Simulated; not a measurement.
# Geometry relaxation, with input and output: BF4

System: BF4, multiplicity 2.
Method: PBE0/def2-SVP, UKS.

The geometry comes from this level: PBE0-D4/def2-TZVPD. Figures and captions count atoms from 1; the log counts them from 0 in places.

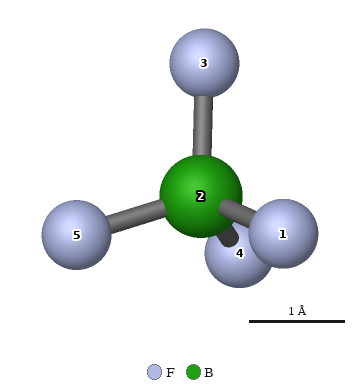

Fig. 1: The starting structure (ball-and-stick view, seen at a tilt; atoms are numbered from 1 in the order of the input).

**Input file**
```yaml
basis:
  gaussian:
    orbitals: def2-SVP
crystal:
  periodic: [false, false, false]
  atoms:
    - {symbol: F, position_ang: [-0.057100, -0.040200, 1.404000]}
    - {symbol: B, position_ang: [0.000000, 0.000000, 0.000100]}
    - {symbol: F, position_ang: [0.948900, -0.931000, -0.457200]}
    - {symbol: F, position_ang: [-1.262500, -0.319100, -0.529700]}
    - {symbol: F, position_ang: [0.370700, 1.290300, -0.417200]}
magnetization:
  spin_polarized: true
  initial_magnetization: 1
hamiltonian:
  xc: {name: PBE0}
relax: {}
```

Hardware: 1 thread of Arm Neoverse V2, 24 GiB of memory available, shared host.

Command:
```bash
dft run input.yaml --threads 1 --pin off --max-ram 3480MiB --events-out events.jsonl --progress --plain --runs-dir runs
```

**The program's output**
```
The last accepted step is kept in runs//last_step.txt (removed where the run ends without a failure and the disk answers)
Functional definition: PBE0
  name "PBE0"
  parameter a = 0.25
  parameter kappa = 0.804
  parameter beta = 0.06672455060314922
  exchange = (1 - a)*pbe_x(kappa = kappa, mu = beta*pi^2/3) + a*exact_x
  correlation = pbe_c(beta = beta)
726 factors; integrals over basis functions are off by at most 2.7e-4 eV
mean field evaluation 1: about -11523.4433 eV, gradient 2.1e1 eV
mean field evaluation 2: about -11522.5492 eV, gradient 2.8e1 eV
mean field evaluation 4: about -11524.7970 eV, gradient 1.5e0 eV
mean field evaluation 8: about -11524.8684 eV, gradient 2.1e-1 eV
mean field evaluation 16: about -11524.8721 eV, gradient 1.5e-2 eV
mean field evaluation 32: about -11524.8721 eV, gradient 3.8e-5 eV
mean field -11524.87206824 eV, -423.5312366691 hartree, gradient 1.0e-5 eV, S^2 0.754743; 6 other end points of the search recorded, 0 dependent functions left out
the calculation of the forces begins
reference -11524.87208647 eV, -423.5312373390 hartree; 21, 20 occupied and 49, 50 virtual orbitals, 726 factors
relax step   1: F+E_penalty+E_count = -11524.87206824 eV  Δ(F+E_penalty+E_count) = +0.000e0 eV  max|allowed force component| = 8.424e-1 eV/Å  Δτ_max = 0.0000 Å  (134 SCF iters, accepted)
these checks for a lower state are left out or cut short: starts, cluster_reference, orbital_swaps, neighbouring_geometries, increment
726 factors; integrals over basis functions are off by at most 2.8e-4 eV
mean field evaluation 64: about -11524.9156 eV, gradient 6.3e-4 eV
mean field -11524.91560813 eV, -423.5328367302 hartree, gradient 8.2e-6 eV, S^2 0.754646; 0 other end points of the search recorded, 0 dependent functions left out
[... from here on the field's lines of each further geometry are left out, up to the last ...]
relax step   2: F+E_penalty+E_count = -11524.91560813 eV  Δ(F+E_penalty+E_count) = -4.354e-2 eV  max|allowed force component| = 3.966e-1 eV/Å  Δτ_max = 0.0211 Å  (64 SCF iters, accepted)
relax step   3: F+E_penalty+E_count = -11524.93060446 eV  Δ(F+E_penalty+E_count) = -1.500e-2 eV  max|allowed force component| = 3.894e-2 eV/Å  Δτ_max = 0.0240 Å  (50 SCF iters, accepted)
relax step   4: F+E_penalty+E_count = -11524.93083129 eV  Δ(F+E_penalty+E_count) = -2.268e-4 eV  max|allowed force component| = 7.995e-3 eV/Å  Δτ_max = 0.0032 Å  (46 SCF iters, accepted)
relax step   5: F+E_penalty+E_count = -11524.93084134 eV  Δ(F+E_penalty+E_count) = -1.005e-5 eV  max|allowed force component| = 6.121e-3 eV/Å  Δτ_max = 0.0008 Å  (41 SCF iters, accepted)
relax step   6: F+E_penalty+E_count = -11524.93084295 eV  Δ(F+E_penalty+E_count) = -1.610e-6 eV  max|allowed force component| = 8.947e-3 eV/Å  Δτ_max = 0.0002 Å  (39 SCF iters, accepted)
relax step   7: F+E_penalty+E_count = -11524.93084606 eV  Δ(F+E_penalty+E_count) = -3.108e-6 eV  max|allowed force component| = 1.259e-2 eV/Å  Δτ_max = 0.0002 Å  (69 SCF iters, accepted)
relax step   8: F+E_penalty+E_count = -11524.93087401 eV  Δ(F+E_penalty+E_count) = -2.795e-5 eV  max|allowed force component| = 2.282e-2 eV/Å  Δτ_max = 0.0011 Å  (46 SCF iters, accepted)
relax step   9: F+E_penalty+E_count = -11524.93098733 eV  Δ(F+E_penalty+E_count) = -1.133e-4 eV  max|allowed force component| = 3.835e-2 eV/Å  Δτ_max = 0.0022 Å  (47 SCF iters, accepted)
relax step  10: F+E_penalty+E_count = -11524.93150626 eV  Δ(F+E_penalty+E_count) = -5.189e-4 eV  max|allowed force component| = 8.272e-2 eV/Å  Δτ_max = 0.0046 Å  (53 SCF iters, accepted)
relax step  11: F+E_penalty+E_count = -11524.93352677 eV  Δ(F+E_penalty+E_count) = -2.021e-3 eV  max|allowed force component| = 1.711e-1 eV/Å  Δτ_max = 0.0086 Å  (61 SCF iters, accepted)
relax step  12: F+E_penalty+E_count = -11524.94454612 eV  Δ(F+E_penalty+E_count) = -1.102e-2 eV  max|allowed force component| = 5.129e-1 eV/Å  Δτ_max = 0.0208 Å  (69 SCF iters, accepted)
relax step  13: F+E_penalty+E_count = -11524.95733662 eV  Δ(F+E_penalty+E_count) = -1.279e-2 eV  max|allowed force component| = 8.030e-1 eV/Å  Δτ_max = 0.0174 Å  (66 SCF iters, accepted)
relax step  14: F+E_penalty+E_count = -11524.97504074 eV  Δ(F+E_penalty+E_count) = -1.770e-2 eV  max|allowed force component| = 8.149e-1 eV/Å  Δτ_max = 0.0180 Å  (71 SCF iters, accepted)
relax step  15: F+E_penalty+E_count = -11524.99469095 eV  Δ(F+E_penalty+E_count) = -1.965e-2 eV  max|allowed force component| = 5.946e-1 eV/Å  Δτ_max = 0.0194 Å  (66 SCF iters, accepted)
relax step  16: F+E_penalty+E_count = -11524.97858524 eV  Δ(F+E_penalty+E_count) = +1.611e-2 eV  max|allowed force component| = 5.584e0 eV/Å  Δτ_max = 0.1952 Å  (54 SCF iters, rejected (line search))
relax step  17: F+E_penalty+E_count = -11525.16693052 eV  Δ(F+E_penalty+E_count) = -1.722e-1 eV  max|allowed force component| = 1.092e0 eV/Å  Δτ_max = 0.0884 Å  (70 SCF iters, accepted)
relax step  18: F+E_penalty+E_count = -11525.28864806 eV  Δ(F+E_penalty+E_count) = -1.217e-1 eV  max|allowed force component| = 6.802e-1 eV/Å  Δτ_max = 0.0975 Å  (48 SCF iters, accepted)
relax step  19: F+E_penalty+E_count = -11525.29699556 eV  Δ(F+E_penalty+E_count) = -8.347e-3 eV  max|allowed force component| = 4.800e-1 eV/Å  Δτ_max = 0.0422 Å  (44 SCF iters, accepted)
relax step  20: F+E_penalty+E_count = -11525.29284013 eV  Δ(F+E_penalty+E_count) = +4.155e-3 eV  max|allowed force component| = 7.307e-1 eV/Å  Δτ_max = 0.0442 Å  (45 SCF iters, rejected (line search))
relax step  21: F+E_penalty+E_count = -11525.30972616 eV  Δ(F+E_penalty+E_count) = -1.273e-2 eV  max|allowed force component| = 2.108e-1 eV/Å  Δτ_max = 0.0221 Å  (44 SCF iters, accepted)
relax step  22: F+E_penalty+E_count = -11525.31237953 eV  Δ(F+E_penalty+E_count) = -2.653e-3 eV  max|allowed force component| = 2.356e-2 eV/Å  Δτ_max = 0.0164 Å  (43 SCF iters, accepted)
the calculation of the forces begins
reference -11525.31241605 eV, -423.5474191524 hartree; 21, 20 occupied and 49, 50 virtual orbitals, 727 factors
relax step  23: F+E_penalty+E_count = -11525.31239824 eV  Δ(F+E_penalty+E_count) = -1.871e-5 eV  max|allowed force component| = 1.232e-3 eV/Å  Δτ_max = 0.0009 Å  (33 SCF iters, accepted)
727 factors; integrals over basis functions are off by at most 4.0e-4 eV
mean field evaluation 288: about -11525.3124 eV, gradient 5.4e-3 eV
```

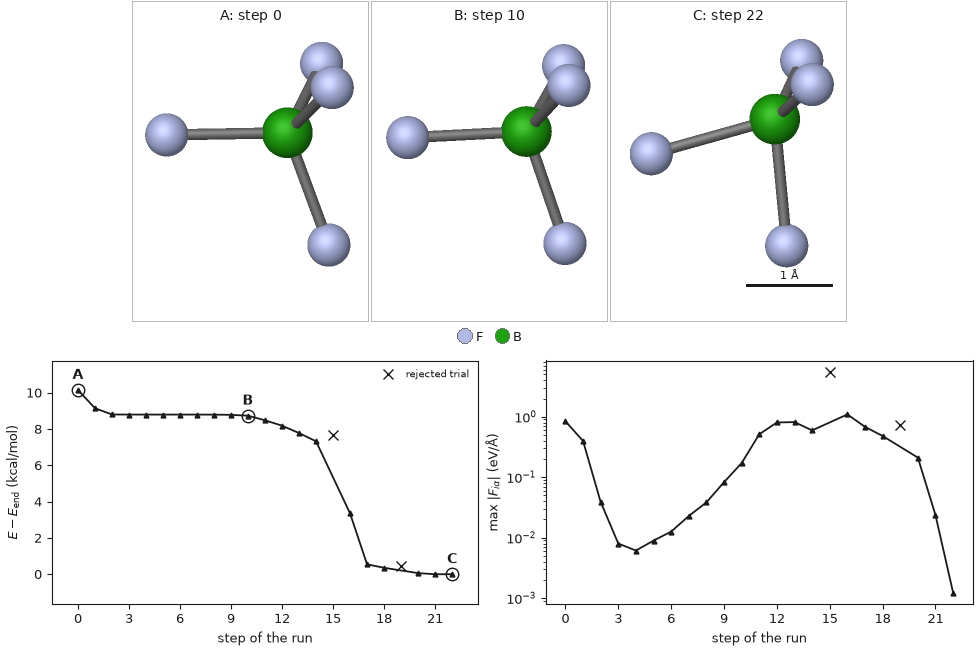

Fig. 2: Frames of the relaxation (ball-and-stick view, seen on its broad side) above the curves, on which the letters mark them (the first geometry is step 0 here and step 1 in the log).

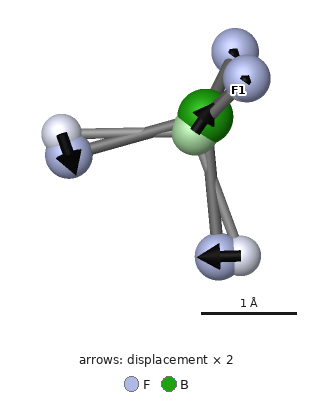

Fig. 3: Start (faint) and end (solid) with the displacements as black arrows, magnified 2 times (ball-and-stick view, seen on its broad side). The two geometries are laid on each other by the best rigid fit. The energy falls by 10.2 kcal/mol in 22 geometry steps. The largest force component goes from 0.84 to 0.0012 eV/Å. The line search rejected the trial steps at points 15, 19 (counted from 0) and went back. The largest moves after the best rigid fit, 0.23 Å, are those of F4 and F5. Largest moves by element: F 0.23 Å, B 0.19 Å. Among the contacts that change: B2–F4 1.406 → 1.492 Å, B2–F3 1.406 → 1.321 Å. Among the angles that change: F4–B2–F5 109.5° → 80.0°, F1–B2–F3 109.5° → 119.9°, F1–B2–F4 109.5° → 112.5°. (Atoms are counted from 1 in the order of the input.)

```
mean field -11525.31239824 eV, -423.5474184981 hartree, gradient 1.6e-5 eV, S^2 0.754883; 3 other end points of the search recorded, 0 dependent functions left out
the calculation of the forces begins
reference -11525.31241605 eV, -423.5474191524 hartree; 21, 20 occupied and 49, 50 virtual orbitals, 727 factors
Total energy: -11525.31241605 eV, -423.5474191524 hartree
Atom 0 at    -0.029999    -0.058947     1.425683 Å, force    -0.000208     0.000632     0.000225 eV/Å
Atom 1 at     0.106109    -0.114504     0.112846 Å, force    -0.000909     0.000445     0.000083 eV/Å
Atom 2 at     0.970506    -0.956176    -0.425229 Å, force     0.000531     0.000102    -0.000938 eV/Å
Atom 3 at    -1.204739    -0.108167    -0.598790 Å, force     0.000346     0.000053     0.000107 eV/Å
Atom 4 at     0.158123     1.237794    -0.514509 Å, force     0.000240    -0.001232     0.000523 eV/Å
Dipole moment:    -0.099422     0.107357    -0.105811 e Å
```

**Trajectory as extended XYZ (Å, eV, eV/Å), 23 frames, from step=1 to step=23**
```
5
Properties=species:S:1:pos:R:3:forces:R:3 step=1 energy=-11524.87207
F    -0.0571   -0.0402    1.4040    0.2899   0.0904  -0.8161
B     0.0000    0.0000    0.0001    0.0009   0.0007  -0.0001
F     0.9489   -0.9310   -0.4572   -0.6986   0.3539   0.3835
F    -1.2625   -0.3191   -0.5297    0.8424   0.2183   0.0670
F     0.3707    1.2903   -0.4172   -0.4346  -0.6633   0.3657
5
Properties=species:S:1:pos:R:3:forces:R:3 step=2 energy=-11524.91561
F    -0.0398   -0.0355    1.3930    0.1661   0.0501  -0.3709
B     0.0000    0.0000    0.0001    0.0016   0.0006   0.0008
F     0.9318   -0.9360   -0.4459   -0.3373   0.1355   0.1899
F    -1.2455   -0.3145   -0.5414    0.3966   0.1034  -0.0024
F     0.3534    1.2860   -0.4059   -0.2270  -0.2895   0.1826
5
Properties=species:S:1:pos:R:3:forces:R:3 step=3 energy=-11524.93060
F    -0.0185   -0.0297    1.3838    0.0223   0.0053   0.0313
B     0.0001    0.0000    0.0002    0.0024   0.0003   0.0027
F     0.9137   -0.9453   -0.4333    0.0075  -0.0389   0.0001
F    -1.2284   -0.3097   -0.5576   -0.0198  -0.0045  -0.0355
F     0.3331    1.2847   -0.3931   -0.0124   0.0378   0.0014
5
Properties=species:S:1:pos:R:3:forces:R:3 step=4 energy=-11524.93083
F    -0.0154   -0.0290    1.3845    0.0039   0.0010   0.0051
B     0.0001    0.0000    0.0002    0.0030   0.0004   0.0040
F     0.9123   -0.9480   -0.4322    0.0011  -0.0077  -0.0007
F    -1.2277   -0.3095   -0.5607   -0.0052  -0.0012  -0.0080
F     0.3307    1.2864   -0.3919   -0.0028   0.0075  -0.0004
5
Properties=species:S:1:pos:R:3:forces:R:3 step=5 energy=-11524.93084
F    -0.0147   -0.0288    1.3847   -0.0007  -0.0001  -0.0024
B     0.0002    0.0000    0.0004    0.0042   0.0005   0.0061
F     0.9120   -0.9487   -0.4319   -0.0008   0.0000  -0.0010
F    -1.2275   -0.3094   -0.5615   -0.0020  -0.0004  -0.0016
F     0.3301    1.2868   -0.3916   -0.0007  -0.0001  -0.0011
5
Properties=species:S:1:pos:R:3:forces:R:3 step=6 energy=-11524.93084
F    -0.0148   -0.0288    1.3848   -0.0013  -0.0001  -0.0041
B     0.0003    0.0000    0.0005    0.0059   0.0007   0.0089
F     0.9119   -0.9487   -0.4320   -0.0012   0.0006  -0.0015
F    -1.2274   -0.3094   -0.5616   -0.0026  -0.0005  -0.0019
F     0.3299    1.2868   -0.3917   -0.0008  -0.0006  -0.0016
5
Properties=species:S:1:pos:R:3:forces:R:3 step=7 energy=-11524.93085
F    -0.0148   -0.0288    1.3849   -0.0018  -0.0002  -0.0057
B     0.0004    0.0000    0.0007    0.0081   0.0009   0.0126
F     0.9118   -0.9487   -0.4321   -0.0017   0.0008  -0.0021
F    -1.2273   -0.3093   -0.5617   -0.0036  -0.0007  -0.0026
F     0.3298    1.2868   -0.3918   -0.0011  -0.0008  -0.0022
5
Properties=species:S:1:pos:R:3:forces:R:3 step=8 energy=-11524.93087
F    -0.0151   -0.0288    1.3850   -0.0044  -0.0006  -0.0044
B     0.0010    0.0001    0.0016    0.0144   0.0015   0.0228
F     0.9116   -0.9487   -0.4326   -0.0047  -0.0001  -0.0067
F    -1.2272   -0.3093   -0.5618   -0.0006   0.0005  -0.0051
F     0.3297    1.2867   -0.3922   -0.0046  -0.0014  -0.0066
5
Properties=species:S:1:pos:R:3:forces:R:3 step=9 energy=-11524.93099
F    -0.0155   -0.0289    1.3849   -0.0128  -0.0021   0.0075
B     0.0022    0.0002    0.0035    0.0241   0.0026   0.0384
F     0.9112   -0.9489   -0.4332   -0.0105  -0.0020  -0.0195
F    -1.2270   -0.3092   -0.5623    0.0112   0.0046  -0.0076
F     0.3291    1.2867   -0.3928   -0.0119  -0.0031  -0.0187
5
Properties=species:S:1:pos:R:3:forces:R:3 step=10 energy=-11524.93151
F    -0.0168   -0.0291    1.3853   -0.0247  -0.0040   0.0145
B     0.0047    0.0005    0.0073    0.0522   0.0056   0.0827
F     0.9102   -0.9489   -0.4350   -0.0222  -0.0052  -0.0398
F    -1.2263   -0.3088   -0.5630    0.0203   0.0092  -0.0190
F     0.3281    1.2863   -0.3946   -0.0258  -0.0055  -0.0385
5
Properties=species:S:1:pos:R:3:forces:R:3 step=11 energy=-11524.93353
F    -0.0185   -0.0294    1.3864   -0.0488  -0.0087   0.0192
B     0.0093    0.0010    0.0145    0.1080   0.0110   0.1711
F     0.9081   -0.9496   -0.4382   -0.0411  -0.0054  -0.0762
F    -1.2245   -0.3080   -0.5650    0.0286   0.0159  -0.0384
F     0.3256    1.2859   -0.3977   -0.0467  -0.0128  -0.0757
5
Properties=species:S:1:pos:R:3:forces:R:3 step=12 energy=-11524.94455
F    -0.0266   -0.0295    1.3948   -0.0595  -0.0218  -0.1427
B     0.0192    0.0015    0.0328    0.2853   0.0270   0.5129
F     0.9020   -0.9481   -0.4513   -0.0508  -0.0327  -0.1051
F    -1.2151   -0.3054   -0.5680   -0.0964   0.0008  -0.1317
F     0.3205    1.2815   -0.4083   -0.0786   0.0266  -0.1334
5
Properties=species:S:1:pos:R:3:forces:R:3 step=13 energy=-11524.95734
F    -0.0257   -0.0309    1.4042   -0.0763  -0.0105  -0.3859
B     0.0295    0.0028    0.0468    0.4142  -0.0066   0.8030
F     0.8933   -0.9570   -0.4568   -0.0640   0.0757  -0.1062
F    -1.2026   -0.2989   -0.5776   -0.2270  -0.0151  -0.1647
F     0.3055    1.2839   -0.4165   -0.0468  -0.0436  -0.1462
5
Properties=species:S:1:pos:R:3:forces:R:3 step=14 energy=-11524.97504
F    -0.0276   -0.0323    1.4092   -0.0933  -0.0013  -0.3916
B     0.0388    0.0022    0.0622    0.4939  -0.1274   0.8149
F     0.8897   -0.9581   -0.4625   -0.0760   0.1223  -0.0864
F    -1.1973   -0.2925   -0.5838   -0.2618   0.0221  -0.1662
F     0.2964    1.2806   -0.4251   -0.0629  -0.0156  -0.1706
5
Properties=species:S:1:pos:R:3:forces:R:3 step=15 energy=-11524.99469
F    -0.0305   -0.0341    1.4140   -0.0856   0.0265  -0.2919
B     0.0504   -0.0014    0.0773    0.5946  -0.4391   0.5442
F     0.8896   -0.9594   -0.4671   -0.0907   0.2435   0.0477
F    -1.1934   -0.2807   -0.5891   -0.3171   0.1303  -0.1384
F     0.2839    1.2756   -0.4352   -0.1011   0.0387  -0.1616
5
Properties=species:S:1:pos:R:3:forces:R:3 step=16 energy=-11524.97859 accepted=F
F    -0.0609   -0.0545    1.4489    0.0112   0.0383   2.6220
B     0.1725   -0.0679    0.2144    0.3298  -0.7207  -5.5837
F     0.9246   -0.9602   -0.4935   -0.1298   0.8021   1.7813
F    -1.1873   -0.1285   -0.6321   -0.4527   0.1081   0.2955
F     0.1512    1.2111   -0.5378    0.2415  -0.2278   0.8849
5
Properties=species:S:1:pos:R:3:forces:R:3 step=17 energy=-11525.16693
F    -0.0521   -0.0411    1.4069   -0.0921  -0.0209   0.7012
B     0.0966   -0.0555    0.1054    0.8782  -1.0920  -0.6117
F     0.9445   -0.9339   -0.4585   -0.2138   0.1784   0.3726
F    -1.2398   -0.2056   -0.5845    0.1841   0.7491  -0.1128
F     0.2509    1.2361   -0.4693   -0.7565   0.1854  -0.3491
5
Properties=species:S:1:pos:R:3:forces:R:3 step=18 energy=-11525.28865
F    -0.0493   -0.0533    1.4356    0.2205  -0.1437  -0.1888
B     0.1449   -0.1005    0.1280   -0.6802   0.5070  -0.1073
F     0.9674   -0.9430   -0.4434    0.3367  -0.4301   0.1115
F    -1.2303   -0.1133   -0.6077    0.1956   0.0334   0.0960
F     0.1673    1.2101   -0.5124   -0.0726   0.0335   0.0886
5
Properties=species:S:1:pos:R:3:forces:R:3 step=19 energy=-11525.29700
F    -0.0207   -0.0496    1.4243   -0.0158  -0.0144   0.2030
B     0.1308   -0.0896    0.1173    0.0210  -0.4800  -0.2023
F     0.9542   -0.9787   -0.4254   -0.0207   0.3170   0.1125
F    -1.2018   -0.1100   -0.6211   -0.2481  -0.0789   0.0363
F     0.1374    1.2279   -0.4951    0.2635   0.2564  -0.1495
5
Properties=species:S:1:pos:R:3:forces:R:3 step=20 energy=-11525.29284 accepted=F
F    -0.0334   -0.0505    1.4013   -0.0644  -0.1303   0.7307
B     0.1211   -0.1056    0.1030    0.0417  -0.0313  -0.2116
F     0.9861   -0.9588   -0.4184   -0.1731   0.0210  -0.1311
F    -1.2373   -0.1082   -0.5949    0.2816   0.0105  -0.0741
F     0.1635    1.2232   -0.4910   -0.0857   0.1300  -0.3138
5
Properties=species:S:1:pos:R:3:forces:R:3 step=21 energy=-11525.30973
F    -0.0281   -0.0568    1.4257    0.0060  -0.0116  -0.0956
B     0.1171   -0.1035    0.1113    0.0471  -0.2052   0.0590
F     0.9717   -0.9653   -0.4239   -0.1593   0.2108   0.0604
F    -1.2130   -0.1068   -0.6059    0.0470  -0.0254   0.0307
F     0.1523    1.2324   -0.5072    0.0593   0.0313  -0.0545
5
Properties=species:S:1:pos:R:3:forces:R:3 step=22 energy=-11525.31238
F    -0.0299   -0.0588    1.4251   -0.0018  -0.0007   0.0236
B     0.1056   -0.1152    0.1127   -0.0021   0.0094  -0.0041
F     0.9704   -0.9563   -0.4250    0.0103  -0.0085  -0.0092
F    -1.2039   -0.1079   -0.5984   -0.0133  -0.0056  -0.0066
F     0.1577    1.2381   -0.5144    0.0068   0.0055  -0.0036
5
Properties=species:S:1:pos:R:3:forces:R:3 step=23 energy=-11525.31240
F    -0.0300   -0.0589    1.4257   -0.0002   0.0006   0.0002
B     0.1061   -0.1145    0.1128   -0.0009   0.0004   0.0001
F     0.9705   -0.9562   -0.4252    0.0005   0.0001  -0.0009
F    -1.2047   -0.1082   -0.5988    0.0003   0.0001   0.0001
F     0.1581    1.2378   -0.5145    0.0002  -0.0012   0.0005
```

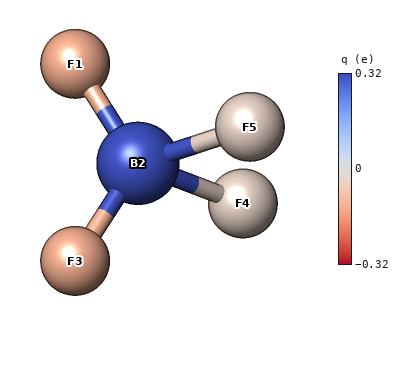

Fig. 4: Mulliken charges, as the colour of each atom (ball-and-stick view, seen at a tilt; atoms are numbered from 1 in the order of the input). By element: F −0.12 to −0.03 and B +0.31 e.

**Results in brief**

| quantity | value |
| --- | --- |
| outcome | converged |
| total energy | −423.547419 hartree |
| basis functions | 70 |
| largest force | 0.001 eV/Å |
| ⟨S²⟩ | 0.755 |
| SCF solution under orbital rotations | stable |
| dipole moment | 0.87 D |
| wall time | 99 s |
| peak memory | 0.18 GiB |
